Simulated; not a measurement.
# Be: a trial structure relaxed, part 3 of 3

Where does this trial cell of Be go when cell and atoms are let free?

DFT PBE, scalar-relativistic, plane waves, PAW. Earlier steps stand in the parts before.

**4. Final relaxation**

The end of the coarse run is the new start.

Input file input.yaml:

```yaml
crystal:
  lattice:
    - [3.6300880606, 3.672e-07, 0.0]
    - [-1.8150443483, 3.1437482949, 0.0]
    - [0.0, 0.0, 23.8]
  atoms:
    - { symbol: Be, position: [0.3333333333, 0.6666666667, 0.2941176471] }
    - { symbol: Be, position: [0.6666666667, 0.3333333333, 0.2941176471] }
  periodic: [true, true, false]
basis:
  ecutwfc: 420
kpoints:
  mp_grid: { grid: [18, 18, 1] }
hamiltonian:
  xc: pbe
scf:
  occupations: { method: gaussian, width: 0.1 }
output:
  forces: true
  stress: true
  eigenvalues: true
relax:
  adjacent_minimum: "off"
  f_tol: 0.01
  max_steps: 80
  cell: { stress_2d_tol: 0.02 }
```

Command:

```sh
dft run input.yaml --threads 1 --pin off --max-ram 2560MiB --backend cpu --events-out ev --progress --plain --runs-dir out
```

Log, shortened:

```text
Warning: RAYON_NUM_THREADS=1 ignored (pool sized by the plan → 1); use --threads N
[...]
Pseudopotentials: kind: paw
Pseudopotential: Be, paw, valence charge 2, recommended cutoff 420 eV (normal), Be.paw
Functional definition: PBE
[...]
Crystal: 2 atoms, lattice volume = 271.608 Å³
Basis set: ecut = 420 eV, 5227 PW (Γ), exchange–correlation on 50×50×320 points (8 copies of the dense FFT grid, shifted against one another)
[...]
--- Relaxed structure (3 steps of the walk, 3 accepted, 1 SCFs on fresh bases) ---
  F+E_penalty+E_count = -181.30271158 eV   max|allowed force component| = 5.551e-17 eV/Å   (the final SCF, on the basis selected at the relaxed cell)
  cell:  # Å, volume = 277.7377 Å³
    - [3.670824453971244, 3.713180287312565e-7, 0.0]
    - [-1.8354125485564678, 3.179027044313224, 0.0]
    - [0.0, 0.0, 23.8]
  atoms:
    - { symbol: Be, position: [0.33333333333333326, 0.6666666666666666, 0.2941176471] }
    - { symbol: Be, position: [0.6666666666666666, 0.3333333333333333, 0.2941176471] }
```

Run time: 24 s. Hardware: 1 thread of Intel Xeon at 2.70GHz, shared host; peak memory 0.49 GiB.

Relaxation path:

```
step  energy from step 1 (eV/cell)  largest force component (eV/Å)  area (Å²)
   1                        0.0000                          0.0000     11.412
   2                       -0.0023                          0.0000     11.511
   3                       -0.0037                          0.0000     11.670
   4                       -0.0038                          0.0000     11.670
```

Step 1 is the start. The plane-wave basis is chosen anew at step 4, where the geometry repeats and the energy can jump.

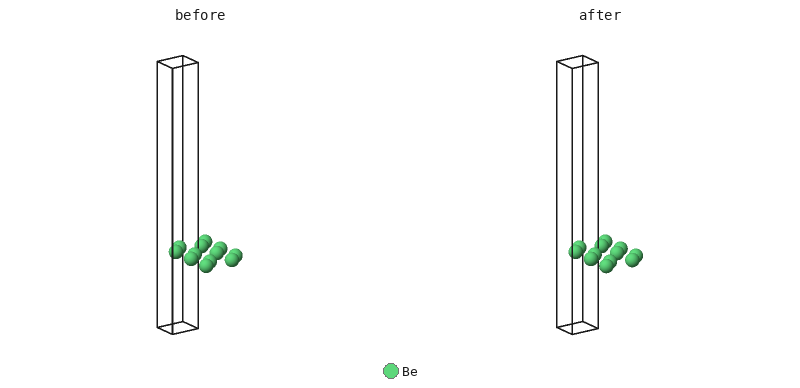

The sheet before (left) and after (right) the relaxation, at one scale.

```
                                                 before            after
                                 a (Å)            3.630            3.671
                                 b (Å)            3.630            3.671
                                 γ (°)            120.0            120.0
                        area (Å²/atom)             5.71             5.83
thickness between outermost nuclei (Å)             0.00             0.00
                 shortest distance (Å)            2.096            2.119
                           layer group  p6/mmm (No. 80)  p6/mmm (No. 80)
```

**5. Outcome**

The summary covers parts 1 to 3. Changes of volume or cell count from the first structure of part 1.

```
                              quantity                                 value
symmetry at the end (tolerance 0.05 Å)           layer group p6/mmm (No. 80)
                          relaxed cell  a = 3.671 Å, b = 3.671 Å, γ = 120.0°
                                  area                          5.83 Å²/atom
    thickness between outermost nuclei                                0.00 Å
        energy over the standard state                         +2.12 eV/atom
                       gap on the mesh                          none (metal)
```

What this shows: The layer group p6/mmm (No. 80) is kept, and the area per atom grows by 65.4 % from the first guess. It lies above the element's standard state, so it is metastable at best. No finished test with a distortion of lower symmetry is shown, so the end may be a saddle point.
